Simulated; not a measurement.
# Reading g(r): 85GeO₂–15Li₂O (mol %) glass

An 85GeO₂–15Li₂O (mol %) glass at 3.53 g/cm³. 78 atoms were melted at 4000 K with the pair potential of Pedone and co-workers (2006) and cooled to 300 K at 10 K/ps. After that the atoms were relaxed with PBEsol in the fixed cell. At this density PBEsol finds a pressure of −4.4 GPa: the cell would rather shrink. g(r) compares the number of pairs at each distance with that of a uniform spread of atoms, here smoothed by 0.07 Å.

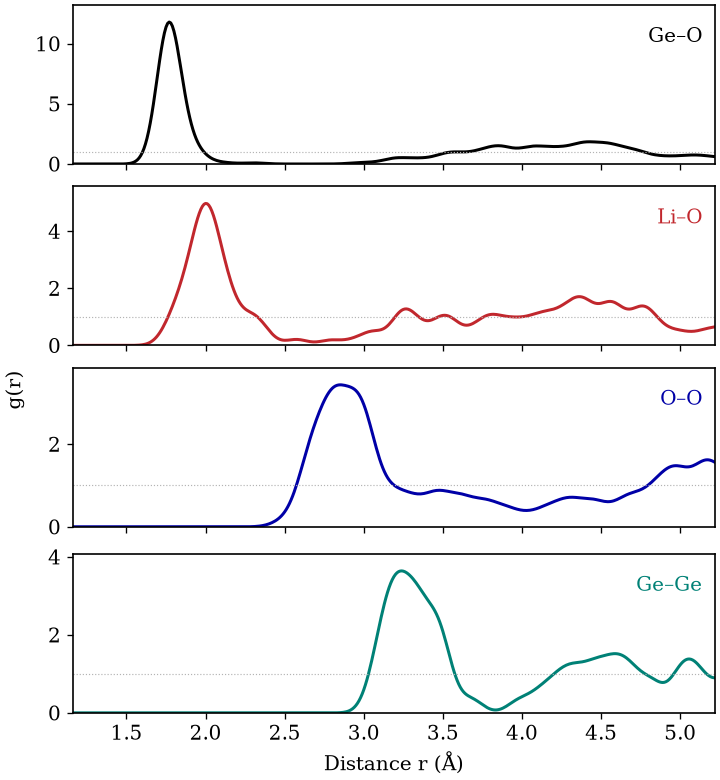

**Whose first peak comes first?** Ge–O, at 1.77 Å.

**How many O neighbours has a Ge atom, and does the number depend on a cutoff?** The Ge–O bonds average 1.80 Å, with a spread of 0.08 Å. Any cutoff between 2.32 and 2.96 Å counts the same neighbours: 4.23 for each Ge atom on average.

Values given without a source come from calculations.

Measured cost: 3 min on 4 threads of Intel Xeon Platinum 8488C (Sapphire Rapids), shared host (relaxation of atoms, PBEsol, Li4Ge11O24, 78 atoms, k-mesh 1×1×1, cutoff 420 eV).
